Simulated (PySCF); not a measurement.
# C₄H₉B: core binding energies at several levels of theory, part 2 of 3

PySCF 2.14.0. Atoms count from 0.

## Step 5: X-ray photoelectron lines: PBE0, X2C

Job settings and geometry (Å):

```
{"job": {"kind": "xps", "xc": "PBE0"}, "charge": 0, "multiplicity": 1}
C     -1.564114     1.260399     0.376261
C     -0.650974     0.268364     0.362036
C     -1.045808    -1.158442     0.624957
B      0.824437     0.660470     0.049330
C      2.015837    -0.351030    -0.006649
H     -2.628002     1.079256     0.577245
H     -1.268855     2.296138     0.183264
H     -0.824078    -1.796504    -0.246672
H     -2.116716    -1.262588     0.856442
H     -0.472846    -1.581206     1.466510
H      1.055554     1.840615    -0.129945
H      2.691121    -0.143710    -0.852883
H      1.739927    -1.415664    -0.012283
H      2.630829    -0.170056     0.896892
```

Level: delta-SCF UKS PBE0, pcX-2 on the ionised atom, pcseg-1 elsewhere, spin-free X2C.

Standard output:

```text
ground state, core basis on atom 0 (C), 146 functions
  cycle   1  E = -182.44057973  |g| = 3.79e-01
  cycle   2  E = -182.43627837  |g| = 4.04e-01
  cycle   3  E = -182.48091491  |g| = 6.09e-02
  cycle   4  E = -182.48158291  |g| = 3.38e-02
  cycle   5  E = -182.48187318  |g| = 4.84e-03
  cycle   6  E = -182.48187967  |g| = 1.12e-03
  cycle   7  E = -182.48188086  |g| = 2.49e-04
  E(ground) = -182.48193012 Eh
hole in C 1s of atom 0
  cycle   1  E = -171.25169804  |g| = 1.51e+00
  cycle   2  E = -170.71458704  |g| = 1.72e+00
  cycle   3  E = -171.78197275  |g| = 3.22e-01
  cycle   4  E = -171.81841837  |g| = 1.57e-01
  cycle   5  E = -171.83068912  |g| = 2.85e-02
  cycle   6  E = -171.83117111  |g| = 9.43e-03
  cycle   7  E = -171.83124807  |g| = 4.26e-03
  cycle   8  E = -171.83129417  |g| = 2.09e-03
  cycle   9  E = -171.83131521  |g| = 1.11e-03
  cycle  10  E = -171.83131738  |g| = 3.53e-04
  E(ion) = -171.83132434 Eh   <S^2> = 0.7853   hole on atom = 1.000   binding energy = 289.818 eV
ground state, core basis on atom 1 (C), 146 functions
  cycle   1  E = -182.48289823  |g| = 5.93e-02
  cycle   2  E = -182.48275820  |g| = 2.89e-02
  cycle   3  E = -182.48269704  |g| = 3.25e-02
  cycle   4  E = -182.48297228  |g| = 1.81e-03
  cycle   5  E = -182.48297409  |g| = 1.09e-04
  E(ground) = -182.48285564 Eh
hole in C 1s of atom 1
  cycle   1  E = -171.26860437  |g| = 1.52e+00
  cycle   2  E = -170.66862609  |g| = 1.78e+00
  cycle   3  E = -171.76555220  |g| = 3.98e-01
  cycle   4  E = -171.81791970  |g| = 1.94e-01
  cycle   5  E = -171.83725434  |g| = 3.24e-02
  cycle   6  E = -171.83783045  |g| = 8.28e-03
  cycle   7  E = -171.83791176  |g| = 4.46e-03
  cycle   8  E = -171.83797380  |g| = 2.50e-03
  cycle   9  E = -171.83800812  |g| = 1.19e-03
  cycle  10  E = -171.83801111  |g| = 4.86e-04
  E(ion) = -171.83791825 Eh   <S^2> = 0.7878   hole on atom = 1.000   binding energy = 289.664 eV
ground state, core basis on atom 2 (C), 146 functions
  cycle   1  E = -182.48062013  |g| = 5.86e-02
  cycle   2  E = -182.48060005  |g| = 1.71e-02
  cycle   3  E = -182.48058855  |g| = 1.81e-02
  cycle   4  E = -182.48066652  |g| = 3.48e-03
  cycle   5  E = -182.48066912  |g| = 1.51e-04
  E(ground) = -182.48055013 Eh
hole in C 1s of atom 2
  cycle   1  E = -171.26581345  |g| = 1.51e+00
  cycle   2  E = -170.92044284  |g| = 1.58e+00
  cycle   3  E = -171.77715748  |g| = 2.93e-01
  cycle   4  E = -171.79778007  |g| = 1.87e-01
  cycle   5  E = -171.81612547  |g| = 2.44e-02
  cycle   6  E = -171.81641955  |g| = 6.31e-03
  cycle   7  E = -171.81644586  |g| = 1.91e-03
  cycle   8  E = -171.81645005  |g| = 8.81e-04
  cycle   9  E = -171.81645158  |g| = 4.09e-04
  E(ion) = -171.81634512 Eh   <S^2> = 0.7628   hole on atom = 1.000   binding energy = 290.188 eV
ground state, core basis on atom 3 (B), 146 functions
  cycle   1  E = -182.47489579  |g| = 4.53e-02
  cycle   2  E = -182.47489544  |g| = 1.27e-02
  cycle   3  E = -182.47490620  |g| = 1.11e-02
  cycle   4  E = -182.47493895  |g| = 7.93e-04
  cycle   5  E = -182.47493850  |g| = 2.35e-04
  E(ground) = -182.47466473 Eh
hole in B 1s of atom 3
  cycle   1  E = -174.89058984  |g| = 1.17e+00
  cycle   2  E = -173.81244604  |g| = 1.68e+00
  cycle   3  E = -175.17374089  |g| = 4.64e-01
  cycle   4  E = -175.28157293  |g| = 2.25e-01
  cycle   5  E = -175.31141205  |g| = 5.03e-02
  cycle   6  E = -175.31289104  |g| = 2.29e-02
  cycle   7  E = -175.31333661  |g| = 8.48e-03
  cycle   8  E = -175.31354395  |g| = 6.50e-03
  cycle   9  E = -175.31379117  |g| = 5.52e-03
  cycle  10  E = -175.31405160  |g| = 3.89e-03
  cycle  11  E = -175.31406822  |g| = 1.16e-03
  cycle  12  E = -175.31406954  |g| = 6.59e-04
  cycle  13  E = -175.31407054  |g| = 1.92e-04
  E(ion) = -175.31388658 Eh   <S^2> = 0.8990   hole on atom = 1.000   binding energy = 194.855 eV
ground state, core basis on atom 4 (C), 146 functions
  cycle   1  E = -182.47990661  |g| = 5.71e-02
  cycle   2  E = -182.47990655  |g| = 7.57e-03
  cycle   3  E = -182.47990238  |g| = 8.39e-03
  cycle   4  E = -182.47992076  |g| = 9.77e-04
  cycle   5  E = -182.47992074  |g| = 1.20e-04
  E(ground) = -182.48001392 Eh
hole in C 1s of atom 4
  cycle   1  E = -171.28857555  |g| = 1.51e+00
  cycle   2  E = -171.00692256  |g| = 1.51e+00
  cycle   3  E = -171.80383365  |g| = 2.74e-01
  cycle   4  E = -171.82183193  |g| = 1.72e-01
  cycle   5  E = -171.83949080  |g| = 2.68e-02
  cycle   6  E = -171.83983089  |g| = 1.10e-02
  cycle   7  E = -171.83989558  |g| = 2.01e-03
  cycle   8  E = -171.83990041  |g| = 7.88e-04
  cycle   9  E = -171.83990117  |g| = 3.64e-04
  E(ion) = -171.84000217 Eh   <S^2> = 0.7620   hole on atom = 1.000   binding energy = 289.529 eV
```

Wall time 33 s (1 thread of Arm Neoverse V2, shared host); peak memory 0.56 GiB.

The holes in one table. −ε is the ground-state orbital energy:

| hole | stands for | environment | ΔSCF (eV) | −ε (eV) | ⟨S²⟩ |
| --- | --- | --- | --- | --- | --- |
| C1s on C0 | C0 | terminal =CH2 carbon | 289.82 | 278.6 | 0.785 |
| C1s on C1 | C1 | fully substituted alkene carbon | 289.66 | 278.2 | 0.788 |
| C1s on C2 | C2 | allylic methyl carbon | 290.19 | 278.2 | 0.763 |
| B1s on B3 | B3 | boron bonded to 2 C, H | 194.85 (doubtful) | 184.3 | 0.899 |
| C1s on C4 | C4 | methyl carbon bonded to B | 289.53 | 277.6 | 0.762 |

Doubtful: the ion did not converge, its hole moved, or its ⟨S²⟩ is well above 0.75.

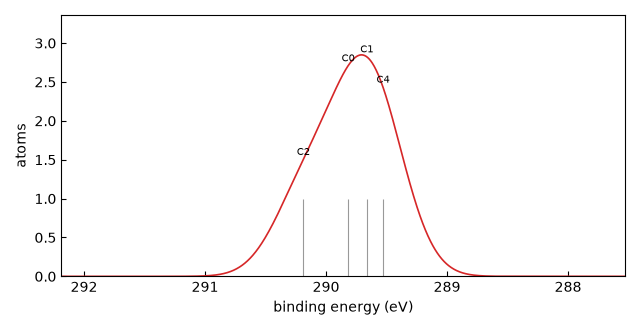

The C1s photoelectron lines, weighted by the number of atoms. Lines are broadened to a width of 0.60 eV (Gaussian).

## Step 6: Core holes by ΔSCF: PBE, X2C

Settings changed since step 5:

```diff
@@ -1,2 +1,2 @@
-{"job": {"kind": "xps", "xc": "PBE0"}, "charge": 0, "multiplicity": 1}
+{"job": {"kind": "xps", "xc": "PBE"}, "charge": 0, "multiplicity": 1}
 C     -1.564114     1.260399     0.376261
```

Method: delta-SCF UKS PBE, pcX-2 on the ionised atom, pcseg-1 elsewhere, spin-free X2C.

Standard output:

```text
ground state, core basis on atom 0 (C), 146 functions
  cycle   1  E = -182.35642599  |g| = 5.57e-01
  cycle   2  E = -182.24416252  |g| = 8.35e-01
  cycle   3  E = -182.44214927  |g| = 1.39e-01
  cycle   4  E = -182.44642662  |g| = 6.27e-02
  cycle   5  E = -182.44749261  |g| = 1.39e-02
  cycle   6  E = -182.44755157  |g| = 4.47e-03
  cycle   7  E = -182.44755567  |g| = 8.56e-04
  cycle   8  E = -182.44755605  |g| = 2.65e-04
  E(ground) = -182.44763085 Eh
hole in C 1s of atom 0
  cycle   1  E = -171.23160899  |g| = 1.52e+00
  cycle   2  E = -169.94059661  |g| = 2.16e+00
  cycle   3  E = -171.72147418  |g| = 4.15e-01
  cycle   4  E = -171.77227656  |g| = 2.62e-01
  cycle   5  E = -171.80923429  |g| = 5.86e-02
  cycle   6  E = -171.81090636  |g| = 8.52e-03
  cycle   7  E = -171.81094180  |g| = 4.93e-03
  cycle   8  E = -171.81095647  |g| = 1.95e-03
  cycle   9  E = -171.81095885  |g| = 7.75e-04
  cycle  10  E = -171.81095965  |g| = 3.84e-04
  E(ion) = -171.81096237 Eh   <S^2> = 0.7731   hole on atom = 1.000   binding energy = 289.438 eV
ground state, core basis on atom 1 (C), 146 functions
  cycle   1  E = -182.44820328  |g| = 7.38e-02
  cycle   2  E = -182.44754904  |g| = 5.30e-02
  cycle   3  E = -182.44683927  |g| = 7.20e-02
  cycle   4  E = -182.44829375  |g| = 8.59e-03
  cycle   5  E = -182.44831592  |g| = 3.80e-04
  cycle   6  E = -182.44831588  |g| = 1.80e-04
  E(ground) = -182.44815331 Eh
hole in C 1s of atom 1
  cycle   1  E = -171.24578615  |g| = 1.53e+00
  cycle   2  E = -169.98359670  |g| = 2.20e+00
  cycle   3  E = -171.65774762  |g| = 5.73e-01
  cycle   4  E = -171.72914004  |g| = 3.81e-01
  cycle   5  E = -171.81123795  |g| = 8.69e-02
  cycle   6  E = -171.81510809  |g| = 2.19e-02
  cycle   7  E = -171.81532544  |g| = 8.65e-03
  cycle   8  E = -171.81537000  |g| = 1.36e-03
  cycle   9  E = -171.81537266  |g| = 1.02e-03
  cycle  10  E = -171.81537362  |g| = 4.31e-04
  E(ion) = -171.81524040 Eh   <S^2> = 0.7736   hole on atom = 1.000   binding energy = 289.336 eV
ground state, core basis on atom 2 (C), 146 functions
  cycle   1  E = -182.44635055  |g| = 7.29e-02
  cycle   2  E = -182.44623692  |g| = 2.65e-02
  cycle   3  E = -182.44595171  |g| = 4.14e-02
  cycle   4  E = -182.44636605  |g| = 1.19e-02
  cycle   5  E = -182.44640755  |g| = 4.68e-04
  cycle   6  E = -182.44640766  |g| = 1.99e-04
  E(ground) = -182.44624649 Eh
hole in C 1s of atom 2
  cycle   1  E = -171.24283454  |g| = 1.52e+00
  cycle   2  E = -170.26876234  |g| = 2.02e+00
  cycle   3  E = -171.68484344  |g| = 4.67e-01
  cycle   4  E = -171.67816180  |g| = 4.50e-01
  cycle   5  E = -171.79363524  |g| = 5.59e-02
  cycle   6  E = -171.79506588  |g| = 1.79e-02
  cycle   7  E = -171.79526158  |g| = 3.72e-03
  cycle   8  E = -171.79526863  |g| = 1.03e-03
  cycle   9  E = -171.79526955  |g| = 3.78e-04
  E(ion) = -171.79512875 Eh   <S^2> = 0.7604   hole on atom = 1.000   binding energy = 289.832 eV
ground state, core basis on atom 3 (B), 146 functions
  cycle   1  E = -182.44097995  |g| = 5.56e-02
  cycle   2  E = -182.44094146  |g| = 1.61e-02
  cycle   3  E = -182.44085127  |g| = 2.32e-02
  cycle   4  E = -182.44100214  |g| = 7.82e-03
  cycle   5  E = -182.44101875  |g| = 8.25e-04
  cycle   6  E = -182.44101924  |g| = 1.81e-04
  E(ground) = -182.44067314 Eh
hole in B 1s of atom 3
  cycle   1  E = -174.86849885  |g| = 1.18e+00
  cycle   2  E = -173.09729113  |g| = 2.03e+00
  cycle   3  E = -175.11770097  |g| = 5.13e-01
  cycle   4  E = -175.12502457  |g| = 4.96e-01
  cycle   5  E = -175.28742191  |g| = 1.16e-01
  cycle   6  E = -175.29549129  |g| = 5.25e-02
  cycle   7  E = -175.29707161  |g| = 1.61e-02
  cycle   8  E = -175.29722710  |g| = 9.08e-03
  cycle   9  E = -175.29729930  |g| = 3.96e-03
  cycle  10  E = -175.29732996  |g| = 1.96e-03
  cycle  11  E = -175.29733640  |g| = 4.73e-04
  E(ion) = -175.29711358 Eh   <S^2> = 0.8449   hole on atom = 1.000   binding energy = 194.386 eV
ground state, core basis on atom 4 (C), 146 functions
  cycle   1  E = -182.44571661  |g| = 7.16e-02
  cycle   2  E = -182.44568113  |g| = 1.55e-02
  cycle   3  E = -182.44555866  |g| = 2.56e-02
  cycle   4  E = -182.44572899  |g| = 7.33e-03
  cycle   5  E = -182.44574442  |g| = 5.18e-04
  cycle   6  E = -182.44574550  |g| = 2.00e-04
  E(ground) = -182.44587696 Eh
hole in C 1s of atom 4
  cycle   1  E = -171.26511706  |g| = 1.52e+00
  cycle   2  E = -170.31395657  |g| = 1.96e+00
  cycle   3  E = -171.67119057  |g| = 5.02e-01
  cycle   4  E = -171.65766359  |g| = 4.81e-01
  cycle   5  E = -171.81445394  |g| = 8.00e-02
  cycle   6  E = -171.81810824  |g| = 3.28e-02
  cycle   7  E = -171.81866833  |g| = 1.08e-02
  cycle   8  E = -171.81872929  |g| = 2.43e-03
  cycle   9  E = -171.81873231  |g| = 6.24e-04
  cycle  10  E = -171.81873301  |g| = 1.97e-04
  E(ion) = -171.81887831 Eh   <S^2> = 0.7599   hole on atom = 1.000   binding energy = 289.175 eV
```

Wall time 20 s (1 thread of Arm Neoverse V2, shared host); peak memory 0.56 GiB.

The holes in one table. −ε is the ground-state orbital energy:

| hole | stands for | environment | ΔSCF (eV) | −ε (eV) | ⟨S²⟩ |
| --- | --- | --- | --- | --- | --- |
| C1s on C0 | C0 | terminal =CH2 carbon | 289.44 | 269.3 | 0.773 |
| C1s on C1 | C1 | fully substituted alkene carbon | 289.34 | 269.0 | 0.774 |
| C1s on C2 | C2 | allylic methyl carbon | 289.83 | 269.0 | 0.760 |
| B1s on B3 | B3 | boron bonded to 2 C, H | 194.39 | 176.7 | 0.845 |
| C1s on C4 | C4 | methyl carbon bonded to B | 289.18 | 268.4 | 0.760 |

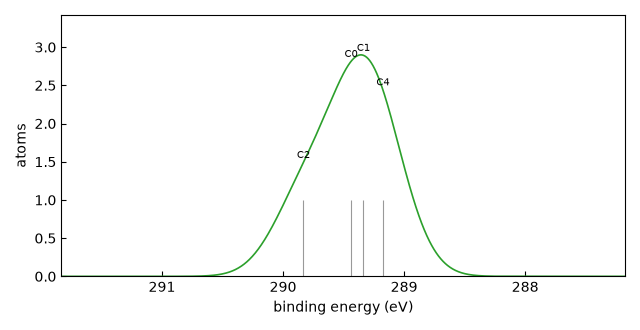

The C1s photoelectron lines, weighted by the number of atoms. Lines are broadened to a width of 0.60 eV (Gaussian).

## Step 7: Core-electron binding energies: HF, X2C

Settings changed since step 6:

```diff
@@ -1,2 +1,2 @@
-{"job": {"kind": "xps", "xc": "PBE"}, "charge": 0, "multiplicity": 1}
+{"job": {"kind": "xps", "xc": "HF"}, "charge": 0, "multiplicity": 1}
 C     -1.564114     1.260399     0.376261
```

Method: delta-SCF UKS HF, pcX-2 on the ionised atom, pcseg-1 elsewhere, spin-free X2C.

Standard output:

```text
ground state, core basis on atom 0 (C), 146 functions
  cycle   1  E = -181.36079037  |g| = 3.66e-01
  cycle   2  E = -181.41341200  |g| = 1.01e-01
  cycle   3  E = -181.41772662  |g| = 2.95e-02
  cycle   4  E = -181.41799722  |g| = 4.57e-03
  cycle   5  E = -181.41800863  |g| = 1.20e-03
  cycle   6  E = -181.41800946  |g| = 5.13e-04
  cycle   7  E = -181.41800956  |g| = 1.21e-04
  E(ground) = -181.41800956 Eh
hole in C 1s of atom 0
  cycle   1  E = -170.17259987  |g| = 1.49e+00
  cycle   2  E = -170.48397289  |g| = 8.92e-01
  cycle   3  E = -170.74776838  |g| = 1.25e-01
  cycle   4  E = -170.75630036  |g| = 4.03e-02
  cycle   5  E = -170.75774704  |g| = 2.28e-02
  cycle   6  E = -170.75927545  |g| = 1.49e-02
  cycle   7  E = -170.76033575  |g| = 1.14e-02
  cycle   8  E = -170.76116259  |g| = 7.64e-03
  cycle   9  E = -170.76170064  |g| = 3.30e-03
  cycle  10  E = -170.76176660  |g| = 9.38e-04
  cycle  11  E = -170.76176931  |g| = 3.80e-04
  E(ion) = -170.76176931 Eh   <S^2> = 0.9444   hole on atom = 1.000   binding energy = 289.971 eV
ground state, core basis on atom 1 (C), 146 functions
  cycle   1  E = -181.42024214  |g| = 2.72e-02
  cycle   2  E = -181.42031607  |g| = 5.53e-03
  cycle   3  E = -181.42032196  |g| = 3.29e-03
  cycle   4  E = -181.42032453  |g| = 2.83e-04
  E(ground) = -181.42032453 Eh
hole in C 1s of atom 1
  cycle   1  E = -170.20166797  |g| = 1.50e+00
  cycle   2  E = -170.49212671  |g| = 9.03e-01
  cycle   3  E = -170.76513883  |g| = 1.38e-01
  cycle   4  E = -170.77420127  |g| = 3.63e-02
  cycle   5  E = -170.77537812  |g| = 2.10e-02
  cycle   6  E = -170.77661330  |g| = 1.55e-02
  cycle   7  E = -170.77787896  |g| = 1.23e-02
  cycle   8  E = -170.77889922  |g| = 9.26e-03
  cycle   9  E = -170.77980313  |g| = 3.85e-03
  cycle  10  E = -170.77988730  |g| = 1.05e-03
  cycle  11  E = -170.77989143  |g| = 3.92e-04
  E(ion) = -170.77989143 Eh   <S^2> = 0.9748   hole on atom = 1.000   binding energy = 289.541 eV
ground state, core basis on atom 2 (C), 146 functions
  cycle   1  E = -181.41672589  |g| = 2.40e-02
  cycle   2  E = -181.41677821  |g| = 4.44e-03
  cycle   3  E = -181.41678287  |g| = 2.05e-03
  cycle   4  E = -181.41678389  |g| = 3.12e-04
  E(ground) = -181.41678389 Eh
hole in C 1s of atom 2
  cycle   1  E = -170.19071609  |g| = 1.49e+00
  cycle   2  E = -170.55005250  |g| = 7.49e-01
  cycle   3  E = -170.73498294  |g| = 1.06e-01
  cycle   4  E = -170.73982401  |g| = 2.64e-02
  cycle   5  E = -170.74038190  |g| = 1.57e-02
  cycle   6  E = -170.74083206  |g| = 8.66e-03
  cycle   7  E = -170.74102483  |g| = 3.00e-03
  cycle   8  E = -170.74104720  |g| = 1.57e-03
  cycle   9  E = -170.74105556  |g| = 1.32e-03
  cycle  10  E = -170.74106332  |g| = 1.26e-03
  cycle  11  E = -170.74107644  |g| = 1.20e-03
  cycle  12  E = -170.74112846  |g| = 9.47e-04
  cycle  13  E = -170.74118479  |g| = 5.88e-04
  cycle  14  E = -170.74118690  |g| = 2.33e-04
  E(ion) = -170.74118690 Eh   <S^2> = 0.8107   hole on atom = 1.000   binding energy = 290.498 eV
ground state, core basis on atom 3 (B), 146 functions
  cycle   1  E = -181.41020991  |g| = 2.39e-02
  cycle   2  E = -181.41028214  |g| = 4.61e-03
  cycle   3  E = -181.41028725  |g| = 1.91e-03
  cycle   4  E = -181.41028830  |g| = 3.74e-04
  E(ground) = -181.41028830 Eh
hole in B 1s of atom 3
  cycle   1  E = -173.82155394  |g| = 1.15e+00
  cycle   2  E = -174.04073528  |g| = 6.22e-01
  cycle   3  E = -174.21381857  |g| = 1.72e-01
  cycle   4  E = -174.22943984  |g| = 3.31e-02
  cycle   5  E = -174.23061767  |g| = 1.63e-02
  cycle   6  E = -174.23139130  |g| = 1.08e-02
  cycle   7  E = -174.23196200  |g| = 9.80e-03
  cycle   8  E = -174.23240520  |g| = 1.00e-02
  cycle   9  E = -174.23199248  |g| = 9.66e-03
  cycle  10  E = -174.22953326  |g| = 1.23e-02
[... 30 cycles left out ...]
  cycle  41  E = -174.22871868  |g| = 6.88e-03
  cycle  42  E = -174.22876095  |g| = 6.79e-03
  cycle  43  E = -174.22866661  |g| = 5.96e-03
  cycle  44  E = -174.22827593  |g| = 8.21e-03
  cycle  45  E = -174.22879781  |g| = 6.04e-03
  cycle  46  E = -174.22860655  |g| = 5.95e-03
  cycle  47  E = -174.22854928  |g| = 6.13e-03
  cycle  48  E = -174.22859923  |g| = 6.17e-03
  cycle  49  E = -174.22849077  |g| = 5.74e-03
  cycle  50  E = -174.22935361  |g| = 7.70e-03
hole again with damping 0.5
  cycle   1  E = -173.82155394  |g| = 1.15e+00
  cycle   2  E = -174.04073528  |g| = 6.22e-01
  cycle   3  E = -174.22624333  |g| = 7.56e-02
  cycle   4  E = -174.22873469  |g| = 4.19e-02
  cycle   5  E = -174.22967707  |g| = 2.81e-02
  cycle   6  E = -174.23066680  |g| = 1.59e-02
  cycle   7  E = -174.23128872  |g| = 1.15e-02
  cycle   8  E = -174.23194601  |g| = 9.77e-03
  cycle   9  E = -174.23235009  |g| = 9.93e-03
  cycle  10  E = -174.23227036  |g| = 9.88e-03
[... 60 cycles left out ...]
  cycle  71  E = -174.22871761  |g| = 6.08e-03
  cycle  72  E = -174.22901965  |g| = 6.17e-03
  cycle  73  E = -174.22670334  |g| = 1.79e-02
  cycle  74  E = -174.22822220  |g| = 6.96e-03
  cycle  75  E = -174.22851722  |g| = 5.68e-03
  cycle  76  E = -174.22861558  |g| = 5.57e-03
  cycle  77  E = -174.22866753  |g| = 5.37e-03
  cycle  78  E = -174.22858646  |g| = 5.35e-03
  cycle  79  E = -174.22848878  |g| = 5.37e-03
  cycle  80  E = -174.22845378  |g| = 5.62e-03
hole again, all orbitals by overlap
  cycle   1  E = -173.82155394  |g| = 1.15e+00
  cycle   2  E = -174.04073528  |g| = 6.22e-01
  cycle   3  E = -174.22624333  |g| = 7.56e-02
  cycle   4  E = -174.22873469  |g| = 4.19e-02
  cycle   5  E = -174.22967707  |g| = 2.81e-02
  cycle   6  E = -174.23066680  |g| = 1.59e-02
  cycle   7  E = -174.23128872  |g| = 1.15e-02
  cycle   8  E = -174.23194601  |g| = 9.77e-03
  cycle   9  E = -174.23235009  |g| = 9.93e-03
  cycle  10  E = -174.23227036  |g| = 9.88e-03
[... 60 cycles left out ...]
  cycle  71  E = -174.22871761  |g| = 6.08e-03
  cycle  72  E = -174.22901965  |g| = 6.17e-03
  cycle  73  E = -174.22670334  |g| = 1.79e-02
  cycle  74  E = -174.22822220  |g| = 6.96e-03
  cycle  75  E = -174.22851722  |g| = 5.68e-03
  cycle  76  E = -174.22861558  |g| = 5.57e-03
  cycle  77  E = -174.22866753  |g| = 5.37e-03
  cycle  78  E = -174.22858646  |g| = 5.35e-03
  cycle  79  E = -174.22848878  |g| = 5.37e-03
  cycle  80  E = -174.22845378  |g| = 5.62e-03
  E(ion) = -174.22845378 Eh   <S^2> = 0.8480   hole on atom = 1.000   binding energy = 195.428 eV
ground state, core basis on atom 4 (C), 146 functions
  cycle   1  E = -181.41596162  |g| = 2.20e-02
  cycle   2  E = -181.41599182  |g| = 2.13e-03
  cycle   3  E = -181.41599308  |g| = 6.97e-04
  cycle   4  E = -181.41599323  |g| = 1.83e-04
  E(ground) = -181.41599323 Eh
hole in C 1s of atom 4
  cycle   1  E = -170.21701775  |g| = 1.49e+00
  cycle   2  E = -170.59047778  |g| = 7.22e-01
  cycle   3  E = -170.76092694  |g| = 9.52e-02
  cycle   4  E = -170.76474335  |g| = 2.08e-02
  cycle   5  E = -170.76524238  |g| = 1.34e-02
  cycle   6  E = -170.76557643  |g| = 6.83e-03
  cycle   7  E = -170.76568417  |g| = 2.13e-03
  cycle   8  E = -170.76569089  |g| = 8.71e-04
  cycle   9  E = -170.76569227  |g| = 3.70e-04
  E(ion) = -170.76569227 Eh   <S^2> = 0.7819   hole on atom = 1.000   binding energy = 289.809 eV
```

Wall time 49 s (1 thread of Arm Neoverse V2, shared host); peak memory 0.56 GiB.

Diagnosis: The run did not converge. Numbers from the part that failed are no properties of the molecule.

(Part 2 of 3 ends here.)
